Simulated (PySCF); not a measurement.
## NMR shielding calculation of C₂H₂F₄

System: C₂H₂F₄ (1,1,2,2-tetrafluoroethane).
Method: GIAO B97-2/pcSseg-2 NMR shielding, non-relativistic, gas phase (PySCF 2.14.0).

The geometry comes from this level: PBE0-D3(BJ)/def2-SVP. Figures and captions count atoms from 1; the log counts them from 0 in places.

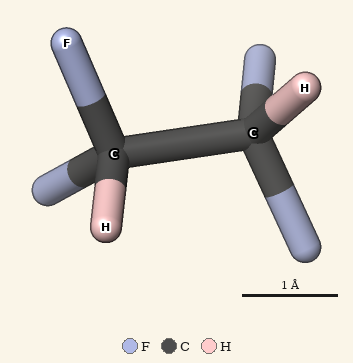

Figure 1. The structure as given in the input (stick view, seen at a tilt).

## Input
```
{"job": {"kind": "nmr", "xc": "B97-2", "basis": "pcSseg-2", "pop": false}, "charge": 0, "multiplicity": 1}
F      0.736174     0.825936    -1.355543
C     -0.173525     0.046499    -0.741268
F     -0.087021    -1.196845    -1.231681
C      0.122808     0.034935     0.751846
F      1.254011    -0.642245     0.986948
F     -0.893762    -0.577374     1.385577
H     -1.185927     0.444252    -0.933213
H      0.227211     1.064845     1.137331
```

The first line tells a small driver script what to run in PySCF; the rest is the geometry in Å.

Machine: 1 CPU thread, shared host.

Launch command:
```bash
OMP_NUM_THREADS=1 python <driver script> task.json out
```

## The program's output
```
coarse grid: 7760 points
cycle   1  E = -476.6979772782  dE =  9.021e-01  |g| = 9.919e-01  |ddm| = 1.856e+00
cycle   2  E = -476.4728128654  dE =  2.252e-01  |g| = 1.588e+00  |ddm| = 1.000e+00
cycle   3  E = -476.8456490662  dE = -3.728e-01  |g| = 4.511e-02  |ddm| = 6.264e-01
cycle   4  E = -476.8458910185  dE = -2.420e-04  |g| = 2.258e-02  |ddm| = 2.657e-02
cycle   5  E = -476.8459467884  dE = -5.577e-05  |g| = 1.092e-02  |ddm| = 1.271e-02
cycle   6  E = -476.8459635716  dE = -1.678e-05  |g| = 4.946e-04  |ddm| = 4.301e-03
cycle   7  E = -476.8459636044  dE = -3.281e-08  |g| = 1.890e-04  |ddm| = 4.299e-04
final grid: 79576 points
cycle   8  E = -476.8354270445  dE = -9.973e-05  |g| = 1.035e-02  |ddm| = 3.538e-02
cycle   9  E = -476.8354141039  dE =  1.294e-05  |g| = 1.394e-02  |ddm| = 8.549e-03
cycle  10  E = -476.8354401230  dE = -2.602e-05  |g| = 1.060e-03  |ddm| = 5.255e-03
cycle  11  E = -476.8354403341  dE = -2.111e-07  |g| = 2.195e-04  |ddm| = 7.009e-04
cycle  12  E = -476.8354403424  dE = -8.315e-09  |g| = 5.916e-05  |ddm| = 1.479e-04
cycle  13  E = -476.8354403428  dE = -4.020e-10  |g| = 2.391e-05  |ddm| = 3.056e-05
```

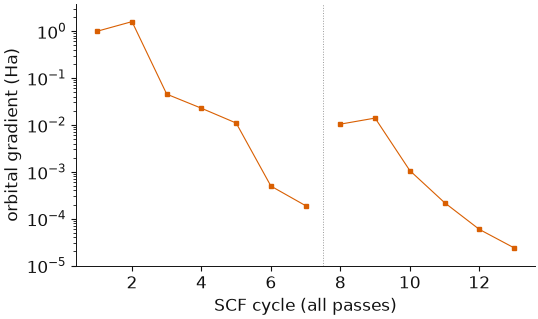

Figure 2. Convergence of the self-consistent field: orbital gradient against the SCF cycle. The dotted line marks the change from a coarse to the final integration grid. The first 7 cycles use a coarse grid, the final grid takes over at cycle 8, and the field converges after 13 cycles in all.

```
converged SCF energy = -476.8354403428

GIAO shielding tensors (ppm)
atom      isotropic    diamagn.    paramagn.     s11        s22        s33       span
  0 F      325.236     467.062    -141.825    223.232    341.373    411.105    187.874
  1 C       67.702     238.972    -171.270     50.672     70.450     81.983     31.310
  2 F      337.318     466.907    -129.589    235.854    349.093    427.009    191.155
  3 C       67.812     238.956    -171.144     50.825     70.551     82.061     31.236
  4 F      337.334     466.912    -129.578    235.902    349.245    426.855    190.952
  5 F      325.347     467.082    -141.735    223.573    341.093    411.375    187.802
  6 H       25.742      28.467      -2.725     23.190     25.214     28.823      5.633
  7 H       25.740      28.460      -2.720     23.185     25.201     28.833      5.648
```

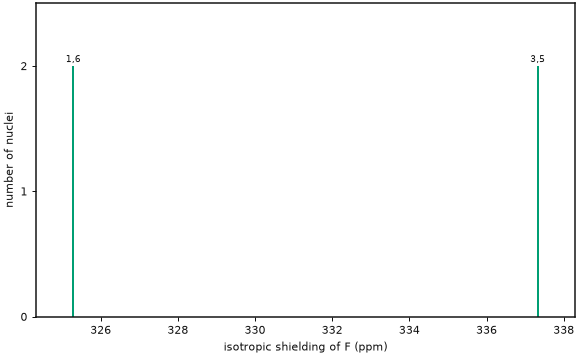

Figure 3. Isotropic shieldings of the fluorine nuclei in this fixed geometry, labelled by atom number; shielding grows to the right, so chemical shift grows to the left. The least shielded is F1 (325.2 ppm), the most shielded F5 (337.3 ppm).

## Summary

```csv
quantity,value
outcome,converged
total energy,−476.835440 hartree
HOMO,−9.62 eV
LUMO,0.66 eV
dipole moment,2.32 D
"isotropic shielding, F",325.2 to 337.3 ppm
"isotropic shielding, C",67.7 to 67.8 ppm
"isotropic shielding, H",25.7 ppm
wall time,21 s
peak memory,0.92 GiB
```
